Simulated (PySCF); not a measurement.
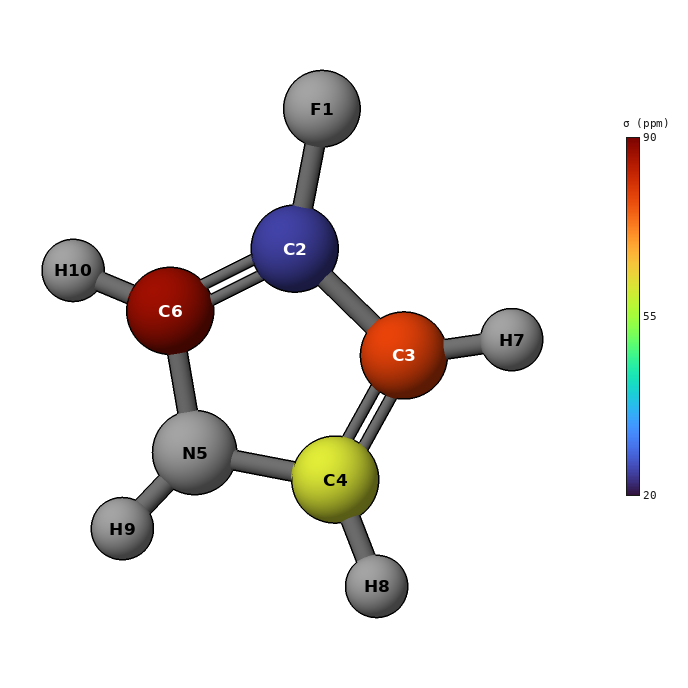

Atoms are coloured by their isotropic NMR shieldings (C only, the others grey). Geometry: a frame of a GFN2-xTB molecular-dynamics simulation, not a minimum. Properties computed with GIAO PBE0/pcSseg-1 NMR shielding, non-relativistic, gas phase (PySCF 2.14.0).

### Which C atom is the most shielded (lowest chemical shift)?

C6 (87.0 ppm).

### Which C atom is the least shielded (highest chemical shift)?

C2 (24.5 ppm).

### How wide is the range of C shifts?

62.5 ppm.

List the isotropic NMR shieldings of the C atoms.

```csv
atom,σ (ppm)
C2,24.5
C3,79.0
C4,60.9
C6,87.0
```

Cost: the PBE0/pcSseg-1 NMR shielding run behind this (10 atoms in its input) needed 23 s (wall time) on one thread (processor not recorded).
